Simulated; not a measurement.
# Single-point calculation, with input and output: LuAs (part 1 of 2)

- system: LuAs (2 atoms in the cell)
- method: DFT, HSE06, plane waves, PAW, no spin polarisation (unnamed code)

The structure was built on a prototype by a generator. The geometry comes from this level: r2SCAN. Figures and captions count atoms from 1; the log counts them from 0 in places.

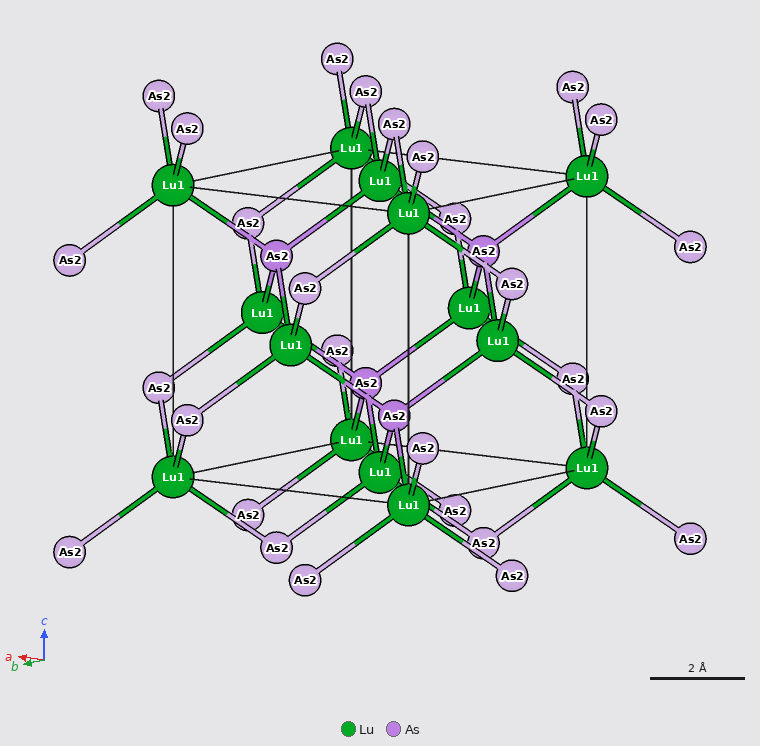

Figure 1. The input geometry (ball-and-stick view of the cell 4 times as large as that of the calculation, set on its symmetry axes, seen at an oblique angle; neighbours outside the cell are drawn fainter; atoms are numbered from 1 in the order of the input).

## Input file
```yaml
crystal:
  lattice:
    - [0.0, 3.1553796755, 3.1553796755]
    - [3.1553796755, 0.0, 3.1553796755]
    - [3.1553796755, 3.1553796755, 0.0]
  atoms:
    - { symbol: Lu, position: [0.0, 0.0, 0.0] }
    - { symbol: As, position: [0.25, 0.25, 0.25] }
kpoints:
  mp_grid: { grid: [4, 4, 4] }
  band_path:
    path:
      - [0.0, 0.0, 0.0]
      - [-0.5, -0.5, 0.0]
      - [-0.375, -0.375, 0.25]
      - [-0.375, 0.0, 0.375]
      - [0.0, 0.0, 0.5]
      - [-0.5, -0.25, 0.25]
      - [0.0, 0.5, 0.5]
    npoints: 1
hamiltonian:
  xc: hse06
scf:
  occupations: { method: fixed }
  n_extra_bands: 4
output:
  forces: true
  stress: true
  eigenvalues: true
  write_density: true
  write_potential: true
  elf: true
  volumetric_format: npy
```

Machine: 4 threads of Arm Neoverse V1, 24 GiB of memory available, shared host.

Launch command:
```bash
dft run input.yaml --threads 4 --pin off --max-ram 5529MiB --backend cpu --events-out ev --progress --plain --runs-dir out
```

## The program's output
```
Warning: output.stress: scf.convergence.dr2_threshold = 1e-7 eV (the SCF's general default) is looser than the 2e-10 eV advised for a printed stress (1e-10 eV for each atom of the cell: 2). What an SCF threshold leaves in a stress goes as its square root, and in the free energy as the threshold itself, and one threshold admits the most on a small cell: of the crystals measured, under no hybrid functional and no lock of the moments, on runs that ended without the residual-converged pass, on stresses that held no estimate of that error, the worst erred by over 100 MPa in a component at 1e-7 eV an atom and by under 5 at 1e-10. Set scf.convergence.dr2_threshold to 2e-10 eV or tighter. The threshold is an SCF's pass mark: one that does not reach it within its budget of iterations ends unconverged, or closes short of it on a stop that the run arms, and scf.convergence.dr2_threshold's page says what that costs each kind of run
Warning: output.stress: scf.exx.energy_threshold = 1e-6 eV is looser than the 2e-8 eV advised for a stress under a hybrid functional (1e-8 eV for each atom of the cell: 2). Every SCF of the exchange loop can meet its threshold on dr2 while the loop round them stops early: no threshold on dr2 bounds what that leaves in the stress. Set scf.exx.energy_threshold to 2e-8 eV or tighter. The threshold is the loop's pass mark: a loop that does not reach it within its budget of cycles ends unconverged, and scf.exx.energy_threshold's page has the law
scf.n_extra_bands = 4 over 20 filled bands (N_el = 40.0): the run solves 24 bands
Engine: dft, aarch64-unknown-linux-gnu
Pseudopotentials: kind: paw
Pseudopotential: Lu, paw, valence charge 25, recommended cutoff 420 eV (normal), Lu.paw
Pseudopotential: As, paw, valence charge 15, recommended cutoff 420 eV (normal), As.paw
Functional definition: HSE06
  parameter a = 0.25
  parameter omega = 0.11/bohr
  exchange = pbe_x - a*pbe_x_sr(omega) + a*exact_x_sr(omega)
  correlation = pbe_c
davidson cushion auto → on  (no smearing: the cushion is to keep the highest requested band from converging to the state above it; pin scf.eigensolver.cushion to override)
Crystal: 2 atoms, lattice volume = 62.833 Å³
Basis set: ecut = 420 eV, 1243 PW (Γ), exchange–correlation on 60×60×60 points (8 copies of the dense FFT grid, shifted against one another)
Bands: 24, of which v1, the nominal top of the filled ones, is band 20 counted from 1 (19 counted from 0)
Symmetry: 24 space group operations
Space group: F-43m (ITA 216), of the structure as read, at distance tolerance 4.0e-5 Å
k-points: 8 of 64 (time reversal used)
Non-local potential: Lu, projectors of the file, l = 0: 3, l = 1: 2, l = 2: 2, l = 3: 3
Non-local potential: As, projectors of the file, l = 0: 2, l = 1: 2, l = 2: 3, l = 3: 1
PAW form: soft (Blöchl's): semilocal exchange-correlation on the pseudo side does not see the compensation charge
PAW frozen core: Lu, regenerated for the run's functional, and the local potential with it (the file was generated under x = pbe(κ = 0.804, μ = 0.2195149727645171), c = pbe(β = 0.06672455060314922))
PAW frozen core: As, regenerated for the run's functional, and the local potential with it (the file was generated under x = pbe(κ = 0.804, μ = 0.2195149727645171), c = pbe(β = 0.06672455060314922))
PAW one-centre angular grid: Lu, 590 points (default); XC on 96 Gauss nodes
PAW one-centre angular grid: As, 590 points (default); XC on 64 Gauss nodes
Initial density: superposition of atomic densities (neutral atoms: chi_scale 0, normalization atom), corrected by the library's trained network
Initial wavefunctions: pseudopotential atomic-orbital guess
Functional: x = pbe(κ = 0.804, μ = 0.2195149727645171), c = pbe(β = 0.06672455060314922), warm-up for x = pbe(κ = 0.804, μ = 0.2195149727645171) + 0.25 (exact − pbe) at short range (hse, ω = 0.20786987370883472 Å⁻¹), c = pbe(β = 0.06672455060314922); HSE06 as pw.x's `hse` composes it (authors' and Libxc's form: `xc: wpbeh`)
SCF iter   1: F=—  HF=-19590.414971 eV  |F-HF|=—  |Δ(HF+E_count)|=         —  Δρ=2.08e-3  dr2=2.58e-3  ethr=1.77e-3  ⟨swp⟩=6.1  Hψ=805  notcnv=0
preconditioner: auto → none  [insulator: Δε(μ)=1.623 eV  Ē_g=12.489 eV  n_scr=14 (ndim 8)  ℏωp=24.8 eV  f_vac=0.158]
SCF iter   2: F=—  HF=-19590.415299 eV  |F-HF|=—  |Δ(HF+E_count)|=   3.29e-4  Δρ=1.04e-3  dr2=8.20e-4  ethr=6.45e-6  ⟨swp⟩=4.8  Hψ=713  notcnv=0
SCF iter   3: F=-19590.415078 eV  HF=-19590.415055 eV  |F-HF|=2.33e-5  |Δ(HF+E_count)|=   2.44e-4  Δρ=6.33e-4  dr2=2.04e-4  ethr=2.05e-6  ⟨swp⟩=4.0  Hψ=624  notcnv=0
SCF 1 stopped early in 3 iterations: F = -19590.415078 eV  dr2 = 2.04e-4
  greatest PAW one-centre occupation: 0.999 electrons in one spin orbital (limit 2), on the As atom at site 1 (counted from 0), in its partial waves of l = 2
Initial density: handed on by an earlier stage of this run
Initial wavefunctions: those handed on with the density
Functional: x = pbe(κ = 0.804, μ = 0.2195149727645171) + 0.25 (exact − pbe) at short range (hse, ω = 0.20786987370883472 Å⁻¹), c = pbe(β = 0.06672455060314922); HSE06 as pw.x's `hse` composes it (authors' and Libxc's form: `xc: wpbeh`)
Exchange kernel: α = 0.2500, screened, ω = 0.2079 Å⁻¹, Wigner–Seitz truncation, v(0) = 1038.3876 eV·Å³, q-mesh 4×4×4, nearest image of the exchange supercell L = 17.85 Å, pair-density grid 18×18×18, without the augmentation charges, whose exchange is taken in its separable form by FFT convolution over the k-point mesh (sized by the pseudopotential files, 25×25×25 at the most), smooth part of the exact exchange by density-matrix convolution
Frozen-core exchange: fock
SCF iter   1: F=—  HF=-19591.735961 eV  |F-HF|=—  |Δ(HF+E_count)|=         —  Δρ=9.68e-3  dr2=3.97e-2  ethr=5.10e-6  ⟨swp⟩=6.5  Hψ=930  notcnv=0
preconditioner: auto → none  [insulator: Δε(μ)=2.408 eV  Ē_g=10.911 eV  n_scr=14 (ndim 8)  ℏωp=22.0 eV  f_vac=0.159]
SCF iter   2: F=—  HF=-19591.669142 eV  |F-HF|=—  |Δ(HF+E_count)|=   6.68e-2  Δρ=5.97e-3  dr2=2.11e-2  ethr=5.10e-6  ⟨swp⟩=5.0  Hψ=864  notcnv=0
SCF iter   3: F=—  HF=-19591.647211 eV  |F-HF|=—  |Δ(HF+E_count)|=   2.19e-2  Δρ=1.48e-3  dr2=1.85e-3  ethr=5.10e-6  ⟨swp⟩=4.1  Hψ=671  notcnv=0
SCF iter   4: F=—  HF=-19591.662225 eV  |F-HF|=—  |Δ(HF+E_count)|=   1.50e-2  Δρ=1.11e-3  dr2=8.27e-4  ethr=1.51e-6  ⟨swp⟩=4.0  Hψ=754  notcnv=0
iter 5 solved again at ethr=9.01e-8 eV; its pass at ethr=1.51e-6 eV (dr2=3.60e-5 eV) is discarded
SCF iter   5: F=—  HF=-19591.661639 eV  |F-HF|=—  |Δ(HF+E_count)|=   5.86e-4  Δρ=2.98e-4  dr2=5.80e-5  ethr=9.01e-8  ⟨swp⟩=2.1  Hψ=1044  notcnv=0
SCF iter   6: F=—  HF=-19591.661635 eV  |F-HF|=—  |Δ(HF+E_count)|=   3.62e-6  Δρ=6.13e-5  dr2=3.86e-5  ethr=9.00e-8  ⟨swp⟩=3.0  Hψ=472  notcnv=0
SCF iter   7: F=—  HF=-19591.661943 eV  |F-HF|=—  |Δ(HF+E_count)|=   3.07e-4  Δρ=1.24e-4  dr2=2.30e-5  ethr=2.85e-9  ⟨swp⟩=5.6  Hψ=876  notcnv=0  defer=2
SCF iter   8: F=-19591.661933 eV  HF=-19591.661933 eV  |F-HF|=5.18e-7  |Δ(HF+E_count)|=   9.08e-6  Δρ=2.07e-5  dr2=1.09e-6  ethr=2.85e-9  ⟨swp⟩=4.0  Hψ=673  notcnv=0
SCF 2 stopped early in 8 iterations: F = -19591.661933 eV  dr2 = 1.09e-6
hybrid outer 1: dexx = +1.677e-2 eV, tail = 5.43e-4 eV
Exchange kernel: α = 0.2500, screened, ω = 0.2079 Å⁻¹, Wigner–Seitz truncation, v(0) = 1038.3876 eV·Å³, q-mesh 4×4×4, nearest image of the exchange supercell L = 17.85 Å, pair-density grid 18×18×18, without the augmentation charges, whose exchange is taken in its separable form by FFT convolution over the k-point mesh (sized by the pseudopotential files, 25×25×25 at the most), smooth part of the exact exchange by density-matrix convolution
Frozen-core exchange: fock
SCF iter   1: F=—  HF=-19591.661514 eV  |F-HF|=—  |Δ(HF+E_count)|=         —  Δρ=5.65e-5  dr2=1.59e-6  ethr=6.79e-6  ⟨swp⟩=2.4  Hψ=428  notcnv=0
preconditioner: auto → none  [insulator: Δε(μ)=2.372 eV  Ē_g=10.383 eV  n_scr=14 (ndim 8)  ℏωp=22.0 eV  f_vac=0.162]
SCF iter   2: F=—  HF=-19591.661520 eV  |F-HF|=—  |Δ(HF+E_count)|=   6.26e-6  Δρ=3.71e-5  dr2=8.02e-7  ethr=3.22e-9  ⟨swp⟩=5.2  Hψ=817  notcnv=0
SCF iter   3: F=—  HF=-19591.661520 eV  |F-HF|=—  |Δ(HF+E_count)|=   4.12e-7  Δρ=1.39e-5  dr2=8.62e-8  ethr=1.72e-9  ⟨swp⟩=4.0  Hψ=586  notcnv=0
SCF iter   4: F=—  HF=-19591.661520 eV  |F-HF|=—  |Δ(HF+E_count)|=   1.92e-7  Δρ=1.95e-6  dr2=2.96e-9  ethr=1.71e-10  ⟨swp⟩=4.2  Hψ=611  notcnv=0  defer=2
SCF iter   5: F=-19591.661520 eV  HF=-19591.661520 eV  |F-HF|=2.55e-11  |Δ(HF+E_count)|=   3.18e-9  Δρ=4.09e-7  dr2=2.27e-10  ethr=6.85e-12  ⟨swp⟩=4.0  Hψ=672  notcnv=0
SCF 3 converged in 5 iterations: F = -19591.661520 eV  dr2 = 2.27e-10
  Residual-converged pass: ⟨swp⟩=2.0  Hψ=284  notcnv=0  max |occ|·‖R‖ = 2.3e-6 eV (tolerance 2.4e-6 eV)  dr2=2.28e-10  dr2_onsite=4.43e-11  max |Δocc| = 0.0e0
hybrid outer 2: dexx = +1.749e-6 eV, tail = 8.95e-8 eV, Δε = 5.53e-3 eV (about 2.01e-4 eV left of the loop's levels)
Exchange kernel: α = 0.2500, screened, ω = 0.2079 Å⁻¹, Wigner–Seitz truncation, v(0) = 1038.3876 eV·Å³, q-mesh 4×4×4, nearest image of the exchange supercell L = 17.85 Å, pair-density grid 18×18×18, without the augmentation charges, whose exchange is taken in its separable form by FFT convolution over the k-point mesh (sized by the pseudopotential files, 25×25×25 at the most), smooth part of the exact exchange by density-matrix convolution
Frozen-core exchange: fock
SCF iter   1: F=—  HF=-19591.661520 eV  |F-HF|=—  |Δ(HF+E_count)|=         —  Δρ=2.16e-6  dr2=4.60e-9  ethr=1.12e-9  ⟨swp⟩=4.4  Hψ=449  notcnv=0
preconditioner: auto → none  [insulator: Δε(μ)=2.373 eV  Ē_g=10.384 eV  n_scr=14 (ndim 8)  ℏωp=22.0 eV  f_vac=0.162]
SCF iter   2: F=-19591.661520 eV  HF=-19591.661520 eV  |F-HF|=1.46e-10  |Δ(HF+E_count)|=    0.00e0  Δρ=6.09e-7  dr2=3.66e-10  ethr=1.04e-11  ⟨swp⟩=4.0  Hψ=699  notcnv=0
SCF 4 converged in 2 iterations: F = -19591.661520 eV  dr2 = 3.66e-10
  Residual-converged pass: ⟨swp⟩=2.6  Hψ=341  notcnv=0  max |occ|·‖R‖ = 2.3e-6 eV (tolerance 2.4e-6 eV)  dr2=3.66e-10  dr2_onsite=4.17e-10  max |Δocc| = 0.0e0
```

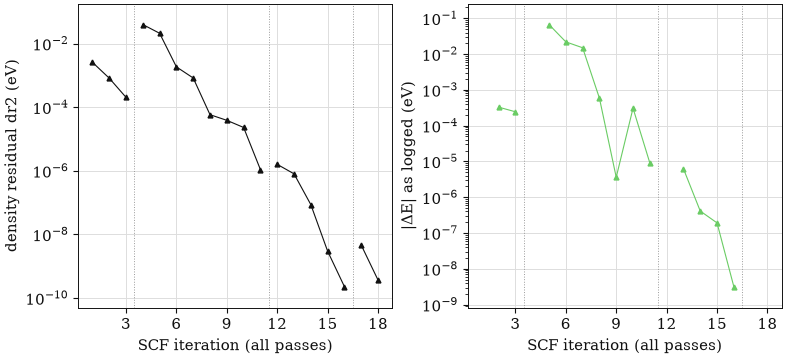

Figure 2. Convergence of the self-consistent field: density residual dr2 and size of the energy change against the SCF iteration. The run starts with a semilocal functional; after that each stretch between dotted lines is one SCF of the hybrid functional between two exact rebuilds of the exchange operator by the outer loop. Early passes are stopped at a loose threshold. The passes take 3, 8, 5 and 2 iterations.

```
hybrid outer 3: dexx = +2.071e-9 eV, tail = 1.64e-9 eV, Δε = 1.08e-4 eV (about 2.36e-5 eV left of the loop's levels), ΔF = 9.25e-18 eV/Å (tail 2.33e-4)
the search or the solves at the SCF's close seem to have found levels that the self-consistency loop had missed (the run counts 1). By its estimate they hold under 1e-12 electrons; where the run keeps them, the occupations were computed again with them
NSCF: frozen V_eff on 7 k-points
hybrid SCF converged: 3 outer / 15 inner (+3 warm-up), last move |dexx| = 2.07e-9 eV, tail = 1.64e-9 eV
Stability not checked: this state was not tested for a lower state beside it, because the functional holds exact exchange (a hybrid, or Hartree-Fock), whose exchange loop this test does not read (fock_operator; see scf.lower_state_search)
Free energy (F): -19591.661520 eV
Frozen-core exchange: fock
Harris-Foulkes:  -19591.661520 eV  (|F-HF|=1.46e-10)
Internal energy: -19591.661520 eV  (E = F + TS)
E sigma→0 (E₀):  -19591.661520 eV
Fermi energy:    7.282071 eV
--- Per-component energies (eV) ---
  E_band       = -469.418991
  E_kinetic    = 516.751944
  E_local      = -9716.873576  (includes V_loc(G=0)·N_el)
  E_nonlocal   = -106.107331
  E_hartree    = 4341.633588
  E_xc         = -237.033135
  E_vxc        = -266.941946  (∫ρ·V_xc dr)
  E_exx        = -167.598856  (= α·E_x^exact, valence–valence)
  E_paw        = -9091.007473  (= ΣΔE_a)
  E_vpaw       = 755.683035  (= ΣTr[D̂ρ^β])
  E_aug_tail   = 0.000044  (compensation charges beyond the density's cutoff)
  E_ewald      = -5132.347933
  E_core_change = 0.921208  (= ΣΔE_core)
  E_smearing   = -0.000000  (= −TS)
  E_closure    = -0.000000  (closes the sum)
  Σ components = -19591.661520   (vs F -19591.661520, Δ=3.64e-12)
```

Timing: the HSE06 single point behind this (2 atoms in its input) took 22 s of wall time on 4 threads of Arm Neoverse V1. The machine was shared with other jobs. The unnamed code was a development build.
